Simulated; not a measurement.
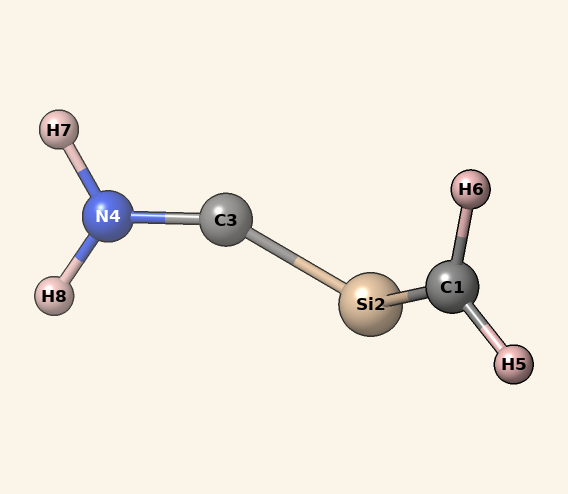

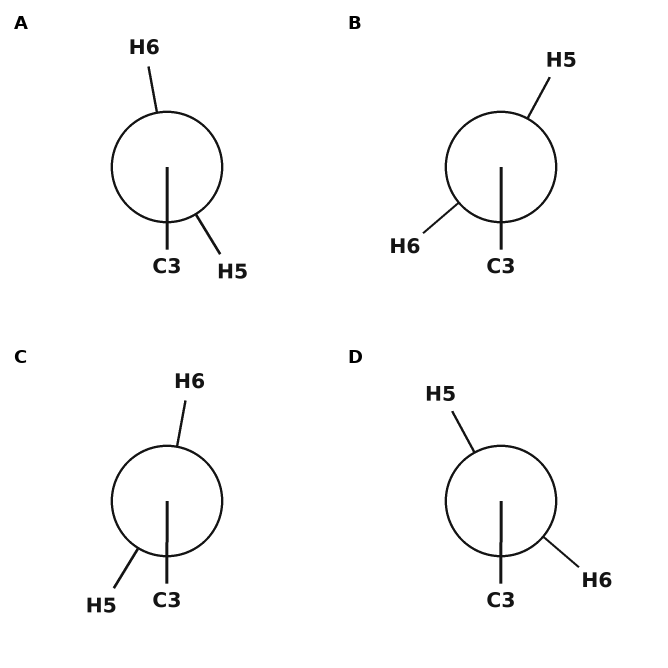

Distant atoms are faded towards the background colour. Bonds that would overlap in a projection are set slightly apart. State: charge +1, singlet. Computed geometry: PBE-D4/def2-SVP optimisation. No frequency run is at hand to confirm it as a minimum.

### Which Newman projection shows the view along Si2–C1, with Si2 in front?

D. The torsion angle C3–Si2–C1–H5 is 151°, antiperiplanar (anti).

Run time: the calculation behind this (8 atoms in its input) took 13 s of wall time on 2 threads of AMD EPYC 7R43. The host was shared, and the program was a development build.
